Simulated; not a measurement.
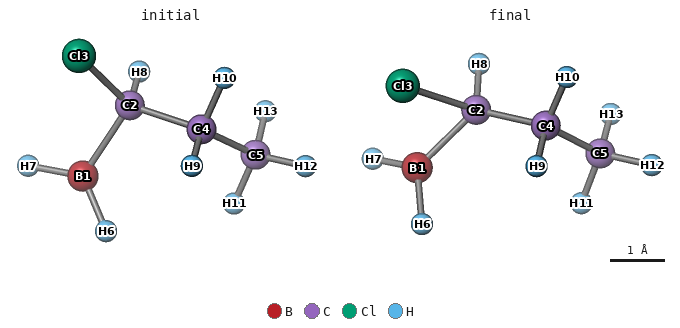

The structure of C3H8BCl (coarse preliminary run) before (left) and after (right) a relaxation, at one scale.

Style: ball-and-stick. Shown at a tilt.

The start comes from a force field.

Theory: RKS PBE-D4/def2-SVP. Set-up: force threshold 0.03 eV/Å; at most 200 steps.

**Summarise the run.**

After 9 accepted moves (10 points after the start) the energy has fallen by 0.851 eV. Largest force component: 4.5 eV/Å at the start, 0.011 eV/Å at the end. The line search rejected the trial step at point 7 of the run, counted from 0. The atom that moves furthest after the best rigid fit is H6 (0.70 Å). By element the largest moves are H 0.70 Å, Cl 0.64 Å, B 0.23 Å, C 0.18 Å. Near-neighbour distances that change, for instance: B1–Cl3 2.799 → 2.142 Å, C2–Cl3 1.776 → 1.895 Å, B1–C2 1.664 → 1.571 Å, B1–H6 1.139 → 1.216 Å. Among the angles between lasting bonds that change: B1–C2–Cl3 108.9° → 75.7°, B1–C2–C4 110.4° → 123.2°, B1–C2–H8 109.6° → 118.2°. The run took 15 s on 4 threads of Arm Neoverse V1, with other jobs on the host.
